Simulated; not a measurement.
# CH5BO: molecular dynamics (part 1 of 2)

CH5BO, computed with RKS r2SCANh/def2-SVP.

It belongs to a series of runs on one base structure; here: dynamics from the last frame of an earlier run. Figures and captions count atoms from 1; the log counts them from 0 in places.

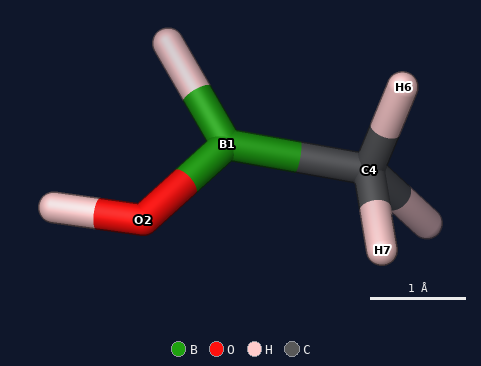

*The starting structure (stick view, seen at a tilt; atoms are numbered from 1 in the order of the input).*

Bond lengths as drawn: B–C 1.54 Å, B–H 1.29 Å, B–O 1.32 Å, C–H 1.06 to 1.12 Å and H–O 0.99 Å.

Key numbers:

```tsv
quantity	value
outcome	finished
mean temperature over the second half	140 K
trajectory	100 steps, 50 fs
ensemble	nvt_nose_hoover
temperature in the input	300.0 K
time step	0.5 fs
potential energy (last step)	−3837.9179 eV
mean-field energy (last step)	−3837.9179 eV
largest force (length of the vector) (last step)	0.846 eV/Å
hardware	1 thread of AMD EPYC (Zen 4), 32 GiB of memory available, shared host
wall time	2.2 min
peak memory	0.14 GiB
```

Notes:

So short a trajectory is not equilibrated. The temperature stays far from the 300 K of the thermostat over the second half: the run isn't equilibrated.

Input:
```yaml
crystal:
  periodic: [false, false, false]
  atoms:
    - { symbol: B, position_ang: [0.169904, -0.089077, -0.027205] }
    - { symbol: O, position_ang: [0.091308, 0.033065, 1.281406] }
    - { symbol: H, position_ang: [-0.706949, -0.393775, 1.689653] }
    - { symbol: C, position_ang: [1.435375, -0.123295, -0.907091] }
    - { symbol: H, position_ang: [2.222741, -0.869339, -1.185096] }
    - { symbol: H, position_ang: [1.15459, 0.772769, -1.50803] }
    - { symbol: H, position_ang: [2.144962, 0.234109, -0.201889] }
    - { symbol: H, position_ang: [-1.022131, -0.262366, -0.49163] }
basis:
  gaussian: { orbitals: def2-SVP }
hamiltonian:
  xc: r2scanh
md:
  timestep: 0.5
  n_steps: 100
  ensemble: nvt_nose_hoover
  temperature: 300.0
  initial_velocities: maxwell_boltzmann
  seed: 532306
  nose_hoover: { tau: 20.0, chain_length: 1 }
```

Command:
```bash
dft run input.yaml --threads 1 --pin off --max-ram 2048MiB --backend cpu --events-out ev --progress --plain --runs-dir out
```

Output:
```
Engine: dft, x86_64-unknown-linux-gnu
Functional definition: r2SCANh
  parameter a = 0.1
  parameter k0 = 0.174
  parameter k1 = 0.065
  parameter a1 = 4.9479
  exchange = (1 - a)*r2scan_x(k0 = k0, k1 = k1, a1 = a1) + a*exact_x
  correlation = r2scan_c
744 factors; integrals over basis functions are off by at most 5.4e-4 eV
mean field evaluation 1: about -3829.7774 eV, gradient 5.7e1 eV
mean field evaluation 2: about -3824.9277 eV, gradient 7.5e1 eV
mean field evaluation 4: about -3836.5529 eV, gradient 2.7e0 eV
mean field evaluation 8: about -3836.5736 eV, gradient 8.0e-2 eV
mean field -3836.57359721 eV, -140.9914791744 hartree, gradient 1.2e-5 eV, S^2 0.000000; 0 other end points of the search recorded, 0 dependent functions left out
the calculation of the forces begins
reference -3836.57360493 eV, -140.9914794583 hartree; 12, 12 occupied and 55, 55 virtual orbitals, 744 factors
md step     0: t =     0.00 fs  T =   300.0 K  F+E_penalty+E_count = -3836.57359721 eV  E_kin = 0.232668 eV  conserved = -3836.34092921 eV  (24 SCF iters)
these checks for a lower state are left out or cut short: starts, cluster_reference, orbital_swaps, neighbouring_geometries, increment
744 factors; integrals over basis functions are off by at most 5.4e-4 eV
mean field evaluation 16: about -3836.5870 eV, gradient 1.1e0 eV
mean field -3836.59372433 eV, -140.9922188325 hartree, gradient 5.1e-5 eV, S^2 0.000000; 0 other end points of the search recorded, 0 dependent functions left out
the calculation of the forces begins
reference -3836.59373203 eV, -140.9922191156 hartree; 12, 12 occupied and 55, 55 virtual orbitals, 744 factors
md step     1: t =     0.50 fs  T =   325.2 K  F+E_penalty+E_count = -3836.59372433 eV  E_kin = 0.252246 eV  conserved = -3836.34147486 eV  (23 SCF iters)
[... from here on the SCF iterations and repeated set-up lines of each step are left out, up to the last step ...]
md step     2: t =     1.00 fs  T =   380.4 K  F+E_penalty+E_count = -3836.63734111 eV  E_kin = 0.295015 eV  conserved = -3836.34228484 eV  (24 SCF iters)
md step     3: t =     1.50 fs  T =   450.2 K  F+E_penalty+E_count = -3836.69233562 eV  E_kin = 0.349182 eV  conserved = -3836.34295545 eV  (24 SCF iters)
md step     4: t =     2.00 fs  T =   522.5 K  F+E_penalty+E_count = -3836.74898525 eV  E_kin = 0.405260 eV  conserved = -3836.34310592 eV  (24 SCF iters)
md step     5: t =     2.50 fs  T =   594.5 K  F+E_penalty+E_count = -3836.80535112 eV  E_kin = 0.461090 eV  conserved = -3836.34275401 eV  (24 SCF iters)
md step     6: t =     3.00 fs  T =   672.0 K  F+E_penalty+E_count = -3836.86669700 eV  E_kin = 0.521187 eV  conserved = -3836.34239048 eV  (24 SCF iters)
md step     7: t =     3.50 fs  T =   760.7 K  F+E_penalty+E_count = -3836.93825280 eV  E_kin = 0.589939 eV  conserved = -3836.34250138 eV  (24 SCF iters)
md step     8: t =     4.00 fs  T =   857.6 K  F+E_penalty+E_count = -3837.01822913 eV  E_kin = 0.665120 eV  conserved = -3836.34304511 eV  (23 SCF iters)
md step     9: t =     4.50 fs  T =   952.0 K  F+E_penalty+E_count = -3837.09837743 eV  E_kin = 0.738357 eV  conserved = -3836.34356948 eV  (24 SCF iters)
md step    10: t =     5.00 fs  T =  1033.1 K  F+E_penalty+E_count = -3837.17054926 eV  E_kin = 0.801258 eV  conserved = -3836.34374843 eV  (24 SCF iters)
md step    11: t =     5.50 fs  T =  1096.4 K  F+E_penalty+E_count = -3837.23174852 eV  E_kin = 0.850323 eV  conserved = -3836.34361815 eV  (24 SCF iters)
md step    12: t =     6.00 fs  T =  1143.6 K  F+E_penalty+E_count = -3837.28394841 eV  E_kin = 0.886962 eV  conserved = -3836.34340380 eV  (24 SCF iters)
md step    13: t =     6.50 fs  T =  1179.0 K  F+E_penalty+E_count = -3837.33082057 eV  E_kin = 0.914422 eV  conserved = -3836.34330004 eV  (24 SCF iters)
md step    14: t =     7.00 fs  T =  1205.2 K  F+E_penalty+E_count = -3837.37464848 eV  E_kin = 0.934736 eV  conserved = -3836.34339874 eV  (24 SCF iters)
md step    15: t =     7.50 fs  T =  1221.3 K  F+E_penalty+E_count = -3837.41476681 eV  E_kin = 0.947170 eV  conserved = -3836.34370872 eV  (24 SCF iters)
md step    16: t =     8.00 fs  T =  1222.6 K  F+E_penalty+E_count = -3837.44742605 eV  E_kin = 0.948169 eV  conserved = -3836.34417253 eV  (24 SCF iters)
md step    17: t =     8.50 fs  T =  1202.4 K  F+E_penalty+E_count = -3837.46683934 eV  E_kin = 0.932545 eV  conserved = -3836.34465785 eV  (23 SCF iters)
md step    18: t =     9.00 fs  T =  1155.0 K  F+E_penalty+E_count = -3837.46740614 eV  E_kin = 0.895806 eV  conserved = -3836.34496158 eV  (24 SCF iters)
md step    19: t =     9.50 fs  T =  1079.5 K  F+E_penalty+E_count = -3837.44685232 eV  E_kin = 0.837211 eV  conserved = -3836.34487033 eV  (24 SCF iters)
md step    20: t =    10.00 fs  T =   983.0 K  F+E_penalty+E_count = -3837.40922799 eV  E_kin = 0.762404 eV  conserved = -3836.34428057 eV  (24 SCF iters)
md step    21: t =    10.50 fs  T =   881.7 K  F+E_penalty+E_count = -3837.36591335 eV  E_kin = 0.683832 eV  conserved = -3836.34333842 eV  (24 SCF iters)
md step    22: t =    11.00 fs  T =   796.1 K  F+E_penalty+E_count = -3837.33278739 eV  E_kin = 0.617417 eV  conserved = -3836.34247120 eV  (24 SCF iters)
md step    23: t =    11.50 fs  T =   742.5 K  F+E_penalty+E_count = -3837.32353433 eV  E_kin = 0.575871 eV  conserved = -3836.34218764 eV  (24 SCF iters)
md step    24: t =    12.00 fs  T =   724.7 K  F+E_penalty+E_count = -3837.34238792 eV  E_kin = 0.562066 eV  conserved = -3836.34270477 eV  (24 SCF iters)
md step    25: t =    12.50 fs  T =   731.5 K  F+E_penalty+E_count = -3837.38163231 eV  E_kin = 0.567357 eV  conserved = -3836.34373770 eV  (24 SCF iters)
md step    26: t =    13.00 fs  T =   743.7 K  F+E_penalty+E_count = -3837.42640013 eV  E_kin = 0.576757 eV  conserved = -3836.34472253 eV  (24 SCF iters)
md step    27: t =    13.50 fs  T =   744.4 K  F+E_penalty+E_count = -3837.46323087 eV  E_kin = 0.577324 eV  conserved = -3836.34524475 eV  (24 SCF iters)
md step    28: t =    14.00 fs  T =   727.0 K  F+E_penalty+E_count = -3837.48615923 eV  E_kin = 0.563864 eV  conserved = -3836.34524946 eV  (24 SCF iters)
md step    29: t =    14.50 fs  T =   695.2 K  F+E_penalty+E_count = -3837.49731727 eV  E_kin = 0.539193 eV  conserved = -3836.34494233 eV  (24 SCF iters)
md step    30: t =    15.00 fs  T =   658.3 K  F+E_penalty+E_count = -3837.50357075 eV  E_kin = 0.510557 eV  conserved = -3836.34458288 eV  (24 SCF iters)
md step    31: t =    15.50 fs  T =   625.8 K  F+E_penalty+E_count = -3837.51234066 eV  E_kin = 0.485368 eV  conserved = -3836.34435381 eV  (25 SCF iters)
md step    32: t =    16.00 fs  T =   603.9 K  F+E_penalty+E_count = -3837.52869544 eV  E_kin = 0.468353 eV  conserved = -3836.34432953 eV  (24 SCF iters)
md step    33: t =    16.50 fs  T =   593.9 K  F+E_penalty+E_count = -3837.55422057 eV  E_kin = 0.460578 eV  conserved = -3836.34450589 eV  (24 SCF iters)
md step    34: t =    17.00 fs  T =   592.9 K  F+E_penalty+E_count = -3837.58719605 eV  E_kin = 0.459825 eV  conserved = -3836.34484275 eV  (23 SCF iters)
md step    35: t =    17.50 fs  T =   595.2 K  F+E_penalty+E_count = -3837.62341369 eV  E_kin = 0.461606 eV  conserved = -3836.34528364 eV  (23 SCF iters)
md step    36: t =    18.00 fs  T =   593.7 K  F+E_penalty+E_count = -3837.65729408 eV  E_kin = 0.460441 eV  conserved = -3836.34574753 eV  (24 SCF iters)
md step    37: t =    18.50 fs  T =   582.0 K  F+E_penalty+E_count = -3837.68333689 eV  E_kin = 0.451362 eV  conserved = -3836.34612182 eV  (24 SCF iters)
md step    38: t =    19.00 fs  T =   556.5 K  F+E_penalty+E_count = -3837.69787336 eV  E_kin = 0.431569 eV  conserved = -3836.34629838 eV  (24 SCF iters)
md step    39: t =    19.50 fs  T =   517.8 K  F+E_penalty+E_count = -3837.70049979 eV  E_kin = 0.401584 eV  conserved = -3836.34625119 eV  (24 SCF iters)
md step    40: t =    20.00 fs  T =   470.6 K  F+E_penalty+E_count = -3837.69413323 eV  E_kin = 0.365004 eV  conserved = -3836.34607724 eV  (24 SCF iters)
md step    41: t =    20.50 fs  T =   421.2 K  F+E_penalty+E_count = -3837.68329668 eV  E_kin = 0.326655 eV  conserved = -3836.34593207 eV  (25 SCF iters)
md step    42: t =    21.00 fs  T =   374.3 K  F+E_penalty+E_count = -3837.67173918 eV  E_kin = 0.290299 eV  conserved = -3836.34590594 eV  (23 SCF iters)
md step    43: t =    21.50 fs  T =   332.0 K  F+E_penalty+E_count = -3837.66115896 eV  E_kin = 0.257521 eV  conserved = -3836.34597613 eV  (24 SCF iters)
md step    44: t =    22.00 fs  T =   294.3 K  F+E_penalty+E_count = -3837.65162714 eV  E_kin = 0.228243 eV  conserved = -3836.34606806 eV  (24 SCF iters)
md step    45: t =    22.50 fs  T =   260.4 K  F+E_penalty+E_count = -3837.64277730 eV  E_kin = 0.201934 eV  conserved = -3836.34612736 eV  (24 SCF iters)
md step    46: t =    23.00 fs  T =   230.1 K  F+E_penalty+E_count = -3837.63467574 eV  E_kin = 0.178467 eV  conserved = -3836.34613707 eV  (24 SCF iters)
md step    47: t =    23.50 fs  T =   204.2 K  F+E_penalty+E_count = -3837.62808100 eV  E_kin = 0.158357 eV  conserved = -3836.34610466 eV  (24 SCF iters)
md step    48: t =    24.00 fs  T =   183.8 K  F+E_penalty+E_count = -3837.62428695 eV  E_kin = 0.142568 eV  conserved = -3836.34605282 eV  (24 SCF iters)
md step    49: t =    24.50 fs  T =   170.3 K  F+E_penalty+E_count = -3837.62472709 eV  E_kin = 0.132113 eV  conserved = -3836.34601557 eV  (25 SCF iters)
md step    50: t =    25.00 fs  T =   164.5 K  F+E_penalty+E_count = -3837.63044998 eV  E_kin = 0.127554 eV  conserved = -3836.34602781 eV  (25 SCF iters)
md step    51: t =    25.50 fs  T =   165.8 K  F+E_penalty+E_count = -3837.64164659 eV  E_kin = 0.128608 eV  conserved = -3836.34610733 eV  (25 SCF iters)
md step    52: t =    26.00 fs  T =   172.9 K  F+E_penalty+E_count = -3837.65748417 eV  E_kin = 0.134064 eV  conserved = -3836.34623995 eV  (24 SCF iters)
md step    53: t =    26.50 fs  T =   183.3 K  F+E_penalty+E_count = -3837.67642557 eV  E_kin = 0.142160 eV  conserved = -3836.34637963 eV  (25 SCF iters)
md step    54: t =    27.00 fs  T =   195.1 K  F+E_penalty+E_count = -3837.69696953 eV  E_kin = 0.151308 eV  conserved = -3836.34647208 eV  (24 SCF iters)
md step    55: t =    27.50 fs  T =   207.3 K  F+E_penalty+E_count = -3837.71841561 eV  E_kin = 0.160777 eV  conserved = -3836.34649606 eV  (25 SCF iters)
md step    56: t =    28.00 fs  T =   220.2 K  F+E_penalty+E_count = -3837.74106143 eV  E_kin = 0.170792 eV  conserved = -3836.34649252 eV  (24 SCF iters)
md step    57: t =    28.50 fs  T =   234.4 K  F+E_penalty+E_count = -3837.76549176 eV  E_kin = 0.181792 eV  conserved = -3836.34654568 eV  (23 SCF iters)
md step    58: t =    29.00 fs  T =   249.2 K  F+E_penalty+E_count = -3837.79134432 eV  E_kin = 0.193296 eV  conserved = -3836.34671367 eV  (24 SCF iters)
md step    59: t =    29.50 fs  T =   262.2 K  F+E_penalty+E_count = -3837.81657522 eV  E_kin = 0.203322 eV  conserved = -3836.34696827 eV  (24 SCF iters)
md step    60: t =    30.00 fs  T =   269.5 K  F+E_penalty+E_count = -3837.83801525 eV  E_kin = 0.209017 eV  conserved = -3836.34720590 eV  (24 SCF iters)
md step    61: t =    30.50 fs  T =   268.4 K  F+E_penalty+E_count = -3837.85295585 eV  E_kin = 0.208184 eV  conserved = -3836.34732110 eV  (24 SCF iters)
md step    62: t =    31.00 fs  T =   258.7 K  F+E_penalty+E_count = -3837.86065181 eV  E_kin = 0.200615 eV  conserved = -3836.34727590 eV  (25 SCF iters)
md step    63: t =    31.50 fs  T =   242.8 K  F+E_penalty+E_count = -3837.86274887 eV  E_kin = 0.188342 eV  conserved = -3836.34711587 eV  (24 SCF iters)
md step    64: t =    32.00 fs  T =   225.3 K  F+E_penalty+E_count = -3837.86246081 eV  E_kin = 0.174717 eV  conserved = -3836.34693622 eV  (24 SCF iters)
md step    65: t =    32.50 fs  T =   210.0 K  F+E_penalty+E_count = -3837.86306150 eV  E_kin = 0.162905 eV  conserved = -3836.34683007 eV  (24 SCF iters)
md step    66: t =    33.00 fs  T =   199.4 K  F+E_penalty+E_count = -3837.86649942 eV  E_kin = 0.154610 eV  conserved = -3836.34684709 eV  (24 SCF iters)
md step    67: t =    33.50 fs  T =   192.8 K  F+E_penalty+E_count = -3837.87274223 eV  E_kin = 0.149560 eV  conserved = -3836.34697832 eV  (24 SCF iters)
md step    68: t =    34.00 fs  T =   188.1 K  F+E_penalty+E_count = -3837.88003578 eV  E_kin = 0.145888 eV  conserved = -3836.34716736 eV  (23 SCF iters)
md step    69: t =    34.50 fs  T =   182.0 K  F+E_penalty+E_count = -3837.88585778 eV  E_kin = 0.141138 eV  conserved = -3836.34733766 eV  (24 SCF iters)
md step    70: t =    35.00 fs  T =   172.0 K  F+E_penalty+E_count = -3837.88811804 eV  E_kin = 0.133433 eV  conserved = -3836.34742247 eV  (24 SCF iters)
md step    71: t =    35.50 fs  T =   157.8 K  F+E_penalty+E_count = -3837.88613269 eV  E_kin = 0.122347 eV  conserved = -3836.34738964 eV  (24 SCF iters)
md step    72: t =    36.00 fs  T =   140.7 K  F+E_penalty+E_count = -3837.88100732 eV  E_kin = 0.109159 eV  conserved = -3836.34725586 eV  (24 SCF iters)
md step    73: t =    36.50 fs  T =   124.3 K  F+E_penalty+E_count = -3837.87525871 eV  E_kin = 0.096375 eV  conserved = -3836.34708314 eV  (25 SCF iters)
md step    74: t =    37.00 fs  T =   111.8 K  F+E_penalty+E_count = -3837.87179297 eV  E_kin = 0.086686 eV  conserved = -3836.34695246 eV  (25 SCF iters)
md step    75: t =    37.50 fs  T =   105.5 K  F+E_penalty+E_count = -3837.87268374 eV  E_kin = 0.081820 eV  conserved = -3836.34692335 eV  (24 SCF iters)
md step    76: t =    38.00 fs  T =   105.5 K  F+E_penalty+E_count = -3837.87835405 eV  E_kin = 0.081855 eV  conserved = -3836.34700375 eV  (24 SCF iters)
md step    77: t =    38.50 fs  T =   110.0 K  F+E_penalty+E_count = -3837.88756280 eV  E_kin = 0.085307 eV  conserved = -3836.34715228 eV  (25 SCF iters)
md step    78: t =    39.00 fs  T =   115.9 K  F+E_penalty+E_count = -3837.89811543 eV  E_kin = 0.089895 eV  conserved = -3836.34730765 eV  (25 SCF iters)
md step    79: t =    39.50 fs  T =   120.5 K  F+E_penalty+E_count = -3837.90783176 eV  E_kin = 0.093489 eV  conserved = -3836.34742138 eV  (25 SCF iters)
md step    80: t =    40.00 fs  T =   122.2 K  F+E_penalty+E_count = -3837.91527772 eV  E_kin = 0.094785 eV  conserved = -3836.34747341 eV  (25 SCF iters)
md step    81: t =    40.50 fs  T =   120.6 K  F+E_penalty+E_count = -3837.92003102 eV  E_kin = 0.093514 eV  conserved = -3836.34747034 eV  (25 SCF iters)
md step    82: t =    41.00 fs  T =   116.3 K  F+E_penalty+E_count = -3837.92252750 eV  E_kin = 0.090234 eV  conserved = -3836.34743443 eV  (25 SCF iters)
md step    83: t =    41.50 fs  T =   110.8 K  F+E_penalty+E_count = -3837.92366939 eV  E_kin = 0.085913 eV  conserved = -3836.34739298 eV  (25 SCF iters)
md step    84: t =    42.00 fs  T =   105.1 K  F+E_penalty+E_count = -3837.92437711 eV  E_kin = 0.081480 eV  conserved = -3836.34736965 eV  (25 SCF iters)
md step    85: t =    42.50 fs  T =    99.9 K  F+E_penalty+E_count = -3837.92522745 eV  E_kin = 0.077483 eV  conserved = -3836.34737739 eV  (25 SCF iters)
md step    86: t =    43.00 fs  T =    95.4 K  F+E_penalty+E_count = -3837.92628334 eV  E_kin = 0.073955 eV  conserved = -3836.34741347 eV  (25 SCF iters)
md step    87: t =    43.50 fs  T =    90.9 K  F+E_penalty+E_count = -3837.92717048 eV  E_kin = 0.070518 eV  conserved = -3836.34746090 eV  (25 SCF iters)
md step    88: t =    44.00 fs  T =    86.0 K  F+E_penalty+E_count = -3837.92736185 eV  E_kin = 0.066672 eV  conserved = -3836.34749684 eV  (25 SCF iters)
md step    89: t =    44.50 fs  T =    80.1 K  F+E_penalty+E_count = -3837.92652480 eV  E_kin = 0.062127 eV  conserved = -3836.34750603 eV  (25 SCF iters)
md step    90: t =    45.00 fs  T =    73.5 K  F+E_penalty+E_count = -3837.92473209 eV  E_kin = 0.056984 eV  conserved = -3836.34749023 eV  (25 SCF iters)
md step    91: t =    45.50 fs  T =    66.6 K  F+E_penalty+E_count = -3837.92241145 eV  E_kin = 0.051668 eV  conserved = -3836.34746618 eV  (24 SCF iters)
md step    92: t =    46.00 fs  T =    60.2 K  F+E_penalty+E_count = -3837.92008256 eV  E_kin = 0.046669 eV  conserved = -3836.34745256 eV  (22 SCF iters)
md step    93: t =    46.50 fs  T =    54.5 K  F+E_penalty+E_count = -3837.91808213 eV  E_kin = 0.042280 eV  conserved = -3836.34745633 eV  (22 SCF iters)
md step    94: t =    47.00 fs  T =    49.7 K  F+E_penalty+E_count = -3837.91647263 eV  E_kin = 0.038533 eV  conserved = -3836.34746948 eV  (22 SCF iters)
md step    95: t =    47.50 fs  T =    45.5 K  F+E_penalty+E_count = -3837.91517132 eV  E_kin = 0.035320 eV  conserved = -3836.34747775 eV  (25 SCF iters)
md step    96: t =    48.00 fs  T =    42.0 K  F+E_penalty+E_count = -3837.91416527 eV  E_kin = 0.032605 eV  conserved = -3836.34747243 eV  (25 SCF iters)
md step    97: t =    48.50 fs  T =    39.4 K  F+E_penalty+E_count = -3837.91363673 eV  E_kin = 0.030533 eV  conserved = -3836.34745613 eV  (22 SCF iters)
md step    98: t =    49.00 fs  T =    37.9 K  F+E_penalty+E_count = -3837.91391685 eV  E_kin = 0.029381 eV  conserved = -3836.34744014 eV  (22 SCF iters)
md step    99: t =    49.50 fs  T =    37.9 K  F+E_penalty+E_count = -3837.91531184 eV  E_kin = 0.029391 eV  conserved = -3836.34743716 eV  (22 SCF iters)
these checks for a lower state are left out or cut short: starts, cluster_reference, orbital_swaps, neighbouring_geometries, increment
744 factors; integrals over basis functions are off by at most 6.6e-4 eV
mean field -3837.91791363 eV, -141.0408818917 hartree, gradient 1.0e-5 eV, S^2 0.000000; 0 other end points of the search recorded, 0 dependent functions left out
the calculation of the forces begins
reference -3837.91792150 eV, -141.0408821808 hartree; 12, 12 occupied and 55, 55 virtual orbitals, 744 factors
744 factors; integrals over basis functions are off by at most 6.6e-4 eV
mean field -3837.91791363 eV, -141.0408818917 hartree, gradient 1.0e-5 eV, S^2 0.000000; 1 other end points of the search recorded, 0 dependent functions left out
the calculation of the forces begins
reference -3837.91792150 eV, -141.0408821808 hartree; 12, 12 occupied and 55, 55 virtual orbitals, 744 factors
md step   100: t =    50.00 fs  T =    39.4 K  F+E_penalty+E_count = -3837.91791363 eV  E_kin = 0.030591 eV  conserved = -3836.34745445 eV  (24 SCF iters)
```
